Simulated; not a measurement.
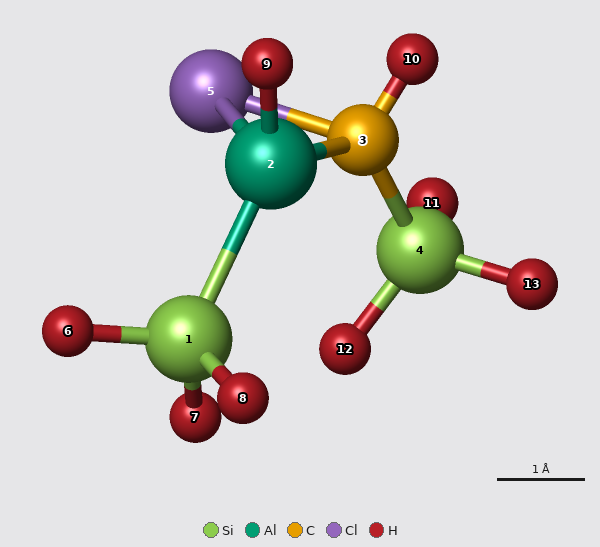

Fig. 1: The input geometry (ball-and-stick view, seen at a tilt; atoms are numbered from 1 in the order of the input). Sticks mark near contacts.

**Molecular dynamics, with input and output: CH$_{8}$AlClSi$_{2}$ (part 1 of 3)**

System: CH$_{8}$AlClSi$_{2}$.
Method: RKS PBE0-D4/STO-3G.

It belongs to a series of runs on one base structure; here: dynamics from the start. Figures and captions count atoms from 1; the log counts them from 0 in places.

**Log**
```
Engine: dft, aarch64-unknown-linux-gnu
Functional definition: PBE0
  parameter a = 0.25
  parameter kappa = 0.804
  parameter beta = 0.06672455060314922
  exchange = (1 - a)*pbe_x(kappa = kappa, mu = beta*pi^2/3) + a*exact_x
  correlation = pbe_c(beta = beta)
641 factors; integrals over basis functions are off by at most 1.5e-5 eV
mean field evaluation 1: about -35615.6602 eV, gradient 2.2e1 eV
mean field evaluation 2: about -35616.7146 eV, gradient 1.4e1 eV
mean field evaluation 4: about -35617.4388 eV, gradient 4.7e-1 eV
mean field evaluation 8: about -35617.4062 eV, gradient 2.5e-3 eV
mean field -35617.40617877 eV, -1308.9155347246 hartree, gradient 5.0e-5 eV, S^2 0.000000; 0 other end points of the search recorded, 0 dependent functions left out
the calculation of the forces begins
reference -35617.40619838 eV, -1308.9155354455 hartree; 36, 36 occupied and 13, 13 virtual orbitals, 641 factors
md step     0: t =     0.00 fs  T =  1000.0 K  F+E_penalty+E_count = -35617.73051389 eV  E_kin = 1.421860 eV  conserved = -35616.30865390 eV  (19 SCF iters)
these checks for a lower state are left out or cut short: starts, cluster_reference, orbital_swaps, neighbouring_geometries, increment
641 factors; integrals over basis functions are off by at most 1.4e-5 eV
mean field evaluation 16: about -35617.3753 eV, gradient 3.8e-5 eV
mean field -35617.37528146 eV, -1308.9143992695 hartree, gradient 2.7e-5 eV, S^2 0.000000; 0 other end points of the search recorded, 0 dependent functions left out
the calculation of the forces begins
reference -35617.37530113 eV, -1308.9143999925 hartree; 36, 36 occupied and 13, 13 virtual orbitals, 641 factors
md step     1: t =     0.50 fs  T =   978.4 K  F+E_penalty+E_count = -35617.69938118 eV  E_kin = 1.391153 eV  conserved = -35616.30822803 eV  (25 SCF iters, 3 dispersion substeps)
[... from here on the SCF iterations and repeated set-up lines of each step are left out, up to the last step ...]
md step     2: t =     1.00 fs  T =   918.3 K  F+E_penalty+E_count = -35617.61279939 eV  E_kin = 1.305681 eV  conserved = -35616.30711808 eV  (24 SCF iters, 3 dispersion substeps)
md step     3: t =     1.50 fs  T =   831.8 K  F+E_penalty+E_count = -35617.48827420 eV  E_kin = 1.182679 eV  conserved = -35616.30559544 eV  (24 SCF iters, 3 dispersion substeps)
md step     4: t =     2.00 fs  T =   735.5 K  F+E_penalty+E_count = -35617.34986521 eV  E_kin = 1.045843 eV  conserved = -35616.30402241 eV  (25 SCF iters, 3 dispersion substeps)
md step     5: t =     2.50 fs  T =   646.8 K  F+E_penalty+E_count = -35617.22243042 eV  E_kin = 0.919654 eV  conserved = -35616.30277627 eV  (25 SCF iters, 3 dispersion substeps)
md step     6: t =     3.00 fs  T =   579.2 K  F+E_penalty+E_count = -35617.12570221 eV  E_kin = 0.823567 eV  conserved = -35616.30213491 eV  (24 SCF iters, 3 dispersion substeps)
md step     7: t =     3.50 fs  T =   540.0 K  F+E_penalty+E_count = -35617.06992988 eV  E_kin = 0.767745 eV  conserved = -35616.30218445 eV  (24 SCF iters, 3 dispersion substeps)
md step     8: t =     4.00 fs  T =   528.7 K  F+E_penalty+E_count = -35617.05449565 eV  E_kin = 0.751691 eV  conserved = -35616.30280429 eV  (25 SCF iters, 3 dispersion substeps)
md step     9: t =     4.50 fs  T =   538.7 K  F+E_penalty+E_count = -35617.06968072 eV  E_kin = 0.765927 eV  conserved = -35616.30375395 eV  (25 SCF iters, 3 dispersion substeps)
md step    10: t =     5.00 fs  T =   559.5 K  F+E_penalty+E_count = -35617.10036815 eV  E_kin = 0.795588 eV  conserved = -35616.30478043 eV  (25 SCF iters, 3 dispersion substeps)
md step    11: t =     5.50 fs  T =   579.8 K  F+E_penalty+E_count = -35617.13006677 eV  E_kin = 0.824382 eV  conserved = -35616.30568506 eV  (25 SCF iters, 3 dispersion substeps)
md step    12: t =     6.00 fs  T =   589.3 K  F+E_penalty+E_count = -35617.14422683 eV  E_kin = 0.837908 eV  conserved = -35616.30631924 eV  (25 SCF iters, 3 dispersion substeps)
md step    13: t =     6.50 fs  T =   581.1 K  F+E_penalty+E_count = -35617.13274190 eV  E_kin = 0.826175 eV  conserved = -35616.30656689 eV  (25 SCF iters, 3 dispersion substeps)
md step    14: t =     7.00 fs  T =   552.5 K  F+E_penalty+E_count = -35617.09188474 eV  E_kin = 0.785550 eV  conserved = -35616.30633457 eV  (25 SCF iters, 3 dispersion substeps)
md step    15: t =     7.50 fs  T =   506.5 K  F+E_penalty+E_count = -35617.02571533 eV  E_kin = 0.720127 eV  conserved = -35616.30558832 eV  (21 SCF iters, 3 dispersion substeps)
md step    16: t =     8.00 fs  T =   451.5 K  F+E_penalty+E_count = -35616.94641672 eV  E_kin = 0.641998 eV  conserved = -35616.30441865 eV  (25 SCF iters, 3 dispersion substeps)
md step    17: t =     8.50 fs  T =   400.6 K  F+E_penalty+E_count = -35616.87265209 eV  E_kin = 0.569564 eV  conserved = -35616.30308817 eV  (25 SCF iters, 3 dispersion substeps)
md step    18: t =     9.00 fs  T =   368.1 K  F+E_penalty+E_count = -35616.82533963 eV  E_kin = 0.523343 eV  conserved = -35616.30199686 eV  (25 SCF iters, 3 dispersion substeps)
md step    19: t =     9.50 fs  T =   365.6 K  F+E_penalty+E_count = -35616.82144463 eV  E_kin = 0.519898 eV  conserved = -35616.30154688 eV  (23 SCF iters, 3 dispersion substeps)
md step    20: t =    10.00 fs  T =   398.0 K  F+E_penalty+E_count = -35616.86789668 eV  E_kin = 0.565944 eV  conserved = -35616.30195313 eV  (24 SCF iters, 3 dispersion substeps)
md step    21: t =    10.50 fs  T =   460.9 K  F+E_penalty+E_count = -35616.95840171 eV  E_kin = 0.655276 eV  conserved = -35616.30312590 eV  (23 SCF iters, 3 dispersion substeps)
md step    22: t =    11.00 fs  T =   541.6 K  F+E_penalty+E_count = -35617.07482519 eV  E_kin = 0.770112 eV  conserved = -35616.30471358 eV  (25 SCF iters, 3 dispersion substeps)
md step    23: t =    11.50 fs  T =   623.3 K  F+E_penalty+E_count = -35617.19255604 eV  E_kin = 0.886298 eV  conserved = -35616.30625811 eV  (26 SCF iters, 3 dispersion substeps)
md step    24: t =    12.00 fs  T =   689.4 K  F+E_penalty+E_count = -35617.28753057 eV  E_kin = 0.980164 eV  conserved = -35616.30736702 eV  (25 SCF iters, 3 dispersion substeps)
md step    25: t =    12.50 fs  T =   727.6 K  F+E_penalty+E_count = -35617.34237547 eV  E_kin = 1.034569 eV  conserved = -35616.30780606 eV  (25 SCF iters, 3 dispersion substeps)
md step    26: t =    13.00 fs  T =   733.3 K  F+E_penalty+E_count = -35617.35014891 eV  E_kin = 1.042628 eV  conserved = -35616.30752077 eV  (26 SCF iters, 3 dispersion substeps)
md step    27: t =    13.50 fs  T =   709.4 K  F+E_penalty+E_count = -35617.31524531 eV  E_kin = 1.008620 eV  conserved = -35616.30662577 eV  (26 SCF iters, 3 dispersion substeps)
md step    28: t =    14.00 fs  T =   665.5 K  F+E_penalty+E_count = -35617.25160849 eV  E_kin = 0.946231 eV  conserved = -35616.30537775 eV  (26 SCF iters, 3 dispersion substeps)
md step    29: t =    14.50 fs  T =   615.1 K  F+E_penalty+E_count = -35617.17868622 eV  E_kin = 0.874560 eV  conserved = -35616.30412663 eV  (26 SCF iters, 3 dispersion substeps)
md step    30: t =    15.00 fs  T =   571.6 K  F+E_penalty+E_count = -35617.11600296 eV  E_kin = 0.812795 eV  conserved = -35616.30320820 eV  (26 SCF iters, 3 dispersion substeps)
md step    31: t =    15.50 fs  T =   545.2 K  F+E_penalty+E_count = -35617.07795662 eV  E_kin = 0.775128 eV  conserved = -35616.30282863 eV  (26 SCF iters, 3 dispersion substeps)
md step    32: t =    16.00 fs  T =   539.9 K  F+E_penalty+E_count = -35617.07063537 eV  E_kin = 0.767644 eV  conserved = -35616.30299157 eV  (21 SCF iters, 3 dispersion substeps)
md step    33: t =    16.50 fs  T =   554.3 K  F+E_penalty+E_count = -35617.09165247 eV  E_kin = 0.788111 eV  conserved = -35616.30354149 eV  (26 SCF iters, 3 dispersion substeps)
md step    34: t =    17.00 fs  T =   582.4 K  F+E_penalty+E_count = -35617.13240406 eV  E_kin = 0.828124 eV  conserved = -35616.30427971 eV  (26 SCF iters, 3 dispersion substeps)
md step    35: t =    17.50 fs  T =   616.1 K  F+E_penalty+E_count = -35617.18110534 eV  E_kin = 0.876049 eV  conserved = -35616.30505617 eV  (26 SCF iters, 3 dispersion substeps)
md step    36: t =    18.00 fs  T =   646.6 K  F+E_penalty+E_count = -35617.22522256 eV  E_kin = 0.919439 eV  conserved = -35616.30578323 eV  (25 SCF iters, 3 dispersion substeps)
md step    37: t =    18.50 fs  T =   665.8 K  F+E_penalty+E_count = -35617.25303771 eV  E_kin = 0.946647 eV  conserved = -35616.30639083 eV  (26 SCF iters, 3 dispersion substeps)
md step    38: t =    19.00 fs  T =   666.9 K  F+E_penalty+E_count = -35617.25497386 eV  E_kin = 0.948208 eV  conserved = -35616.30676554 eV  (26 SCF iters, 3 dispersion substeps)
md step    39: t =    19.50 fs  T =   646.1 K  F+E_penalty+E_count = -35617.22540064 eV  E_kin = 0.918636 eV  conserved = -35616.30676454 eV  (26 SCF iters, 3 dispersion substeps)
md step    40: t =    20.00 fs  T =   603.8 K  F+E_penalty+E_count = -35617.16483303 eV  E_kin = 0.858564 eV  conserved = -35616.30626862 eV  (26 SCF iters, 3 dispersion substeps)
md step    41: t =    20.50 fs  T =   546.0 K  F+E_penalty+E_count = -35617.08162728 eV  E_kin = 0.776350 eV  conserved = -35616.30527679 eV  (25 SCF iters, 3 dispersion substeps)
md step    42: t =    21.00 fs  T =   483.7 K  F+E_penalty+E_count = -35616.99178849 eV  E_kin = 0.687813 eV  conserved = -35616.30397546 eV  (26 SCF iters, 3 dispersion substeps)
md step    43: t =    21.50 fs  T =   431.3 K  F+E_penalty+E_count = -35616.91592435 eV  E_kin = 0.613202 eV  conserved = -35616.30272279 eV  (26 SCF iters, 3 dispersion substeps)
md step    44: t =    22.00 fs  T =   402.1 K  F+E_penalty+E_count = -35616.87365386 eV  E_kin = 0.571723 eV  conserved = -35616.30193046 eV  (25 SCF iters, 3 dispersion substeps)
md step    45: t =    22.50 fs  T =   404.7 K  F+E_penalty+E_count = -35616.87729401 eV  E_kin = 0.575403 eV  conserved = -35616.30189078 eV  (25 SCF iters, 3 dispersion substeps)
md step    46: t =    23.00 fs  T =   439.4 K  F+E_penalty+E_count = -35616.92740936 eV  E_kin = 0.624764 eV  conserved = -35616.30264501 eV  (26 SCF iters, 3 dispersion substeps)
md step    47: t =    23.50 fs  T =   498.1 K  F+E_penalty+E_count = -35617.01217515 eV  E_kin = 0.708206 eV  conserved = -35616.30396935 eV  (26 SCF iters, 3 dispersion substeps)
md step    48: t =    24.00 fs  T =   566.4 K  F+E_penalty+E_count = -35617.11080929 eV  E_kin = 0.805340 eV  conserved = -35616.30546968 eV  (26 SCF iters, 3 dispersion substeps)
md step    49: t =    24.50 fs  T =   628.0 K  F+E_penalty+E_count = -35617.19967813 eV  E_kin = 0.892957 eV  conserved = -35616.30672119 eV  (21 SCF iters, 3 dispersion substeps)
md step    50: t =    25.00 fs  T =   669.2 K  F+E_penalty+E_count = -35617.25893464 eV  E_kin = 0.951542 eV  conserved = -35616.30739219 eV  (26 SCF iters, 3 dispersion substeps)
md step    51: t =    25.50 fs  T =   682.5 K  F+E_penalty+E_count = -35617.27774277 eV  E_kin = 0.970419 eV  conserved = -35616.30732390 eV  (25 SCF iters, 3 dispersion substeps)
md step    52: t =    26.00 fs  T =   668.3 K  F+E_penalty+E_count = -35617.25678871 eV  E_kin = 0.950218 eV  conserved = -35616.30657087 eV  (26 SCF iters, 3 dispersion substeps)
md step    53: t =    26.50 fs  T =   634.4 K  F+E_penalty+E_count = -35617.20744658 eV  E_kin = 0.902055 eV  conserved = -35616.30539194 eV  (26 SCF iters, 3 dispersion substeps)
md step    54: t =    27.00 fs  T =   593.3 K  F+E_penalty+E_count = -35617.14775289 eV  E_kin = 0.843572 eV  conserved = -35616.30418051 eV  (26 SCF iters, 3 dispersion substeps)
md step    55: t =    27.50 fs  T =   557.8 K  F+E_penalty+E_count = -35617.09637479 eV  E_kin = 0.793059 eV  conserved = -35616.30331584 eV  (25 SCF iters, 3 dispersion substeps)
md step    56: t =    28.00 fs  T =   537.2 K  F+E_penalty+E_count = -35617.06679254 eV  E_kin = 0.763783 eV  conserved = -35616.30300970 eV  (25 SCF iters, 3 dispersion substeps)
md step    57: t =    28.50 fs  T =   535.0 K  F+E_penalty+E_count = -35617.06397431 eV  E_kin = 0.760732 eV  conserved = -35616.30324205 eV  (26 SCF iters, 3 dispersion substeps)
md step    58: t =    29.00 fs  T =   549.1 K  F+E_penalty+E_count = -35617.08452029 eV  E_kin = 0.780694 eV  conserved = -35616.30382621 eV  (26 SCF iters, 3 dispersion substeps)
md step    59: t =    29.50 fs  T =   573.1 K  F+E_penalty+E_count = -35617.11938687 eV  E_kin = 0.814850 eV  conserved = -35616.30453728 eV  (26 SCF iters, 3 dispersion substeps)
md step    60: t =    30.00 fs  T =   599.3 K  F+E_penalty+E_count = -35617.15731488 eV  E_kin = 0.852107 eV  conserved = -35616.30520768 eV  (26 SCF iters, 3 dispersion substeps)
md step    61: t =    30.50 fs  T =   620.2 K  F+E_penalty+E_count = -35617.18751490 eV  E_kin = 0.881768 eV  conserved = -35616.30574687 eV  (26 SCF iters, 3 dispersion substeps)
md step    62: t =    31.00 fs  T =   629.6 K  F+E_penalty+E_count = -35617.20127711 eV  E_kin = 0.895176 eV  conserved = -35616.30610099 eV  (26 SCF iters, 3 dispersion substeps)
md step    63: t =    31.50 fs  T =   623.7 K  F+E_penalty+E_count = -35617.19298122 eV  E_kin = 0.886766 eV  conserved = -35616.30621558 eV  (26 SCF iters, 3 dispersion substeps)
md step    64: t =    32.00 fs  T =   601.3 K  F+E_penalty+E_count = -35617.16099593 eV  E_kin = 0.854962 eV  conserved = -35616.30603404 eV  (26 SCF iters, 3 dispersion substeps)
md step    65: t =    32.50 fs  T =   564.7 K  F+E_penalty+E_count = -35617.10847443 eV  E_kin = 0.802935 eV  conserved = -35616.30553987 eV  (26 SCF iters, 3 dispersion substeps)
md step    66: t =    33.00 fs  T =   519.5 K  F+E_penalty+E_count = -35617.04350266 eV  E_kin = 0.738705 eV  conserved = -35616.30479721 eV  (21 SCF iters, 3 dispersion substeps)
md step    67: t =    33.50 fs  T =   474.0 K  F+E_penalty+E_count = -35616.97796674 eV  E_kin = 0.673998 eV  conserved = -35616.30396908 eV  (25 SCF iters, 3 dispersion substeps)
md step    68: t =    34.00 fs  T =   437.2 K  F+E_penalty+E_count = -35616.92493498 eV  E_kin = 0.621652 eV  conserved = -35616.30328292 eV  (26 SCF iters, 3 dispersion substeps)
md step    69: t =    34.50 fs  T =   416.5 K  F+E_penalty+E_count = -35616.89514255 eV  E_kin = 0.592196 eV  conserved = -35616.30294646 eV  (26 SCF iters, 3 dispersion substeps)
md step    70: t =    35.00 fs  T =   415.5 K  F+E_penalty+E_count = -35616.89379904 eV  E_kin = 0.590730 eV  conserved = -35616.30306943 eV  (26 SCF iters, 3 dispersion substeps)
md step    71: t =    35.50 fs  T =   432.7 K  F+E_penalty+E_count = -35616.91891177 eV  E_kin = 0.615286 eV  conserved = -35616.30362625 eV  (26 SCF iters, 3 dispersion substeps)
md step    72: t =    36.00 fs  T =   462.2 K  F+E_penalty+E_count = -35616.96171669 eV  E_kin = 0.657250 eV  conserved = -35616.30446664 eV  (26 SCF iters, 3 dispersion substeps)
md step    73: t =    36.50 fs  T =   494.9 K  F+E_penalty+E_count = -35617.00905549 eV  E_kin = 0.703683 eV  conserved = -35616.30537241 eV  (25 SCF iters, 3 dispersion substeps)
md step    74: t =    37.00 fs  T =   521.0 K  F+E_penalty+E_count = -35617.04692285 eV  E_kin = 0.740846 eV  conserved = -35616.30607654 eV  (26 SCF iters, 3 dispersion substeps)
md step    75: t =    37.50 fs  T =   533.1 K  F+E_penalty+E_count = -35617.06441407 eV  E_kin = 0.758035 eV  conserved = -35616.30637886 eV  (26 SCF iters, 3 dispersion substeps)
md step    76: t =    38.00 fs  T =   528.0 K  F+E_penalty+E_count = -35617.05692986 eV  E_kin = 0.750754 eV  conserved = -35616.30617587 eV  (25 SCF iters, 3 dispersion substeps)
```

The PBE0-D4/STO-3G dynamics run behind this (13 atoms in its input) needed 15 min (wall time) on one thread of Arm Neoverse N1, with a peak memory of 0.14 GiB. Command: `dft run input.yaml --threads 1 --pin off --max-ram 2048MiB --backend cpu --events-out ev --progress --plain --runs-dir out`. The host was shared with other jobs. The program was a development build.
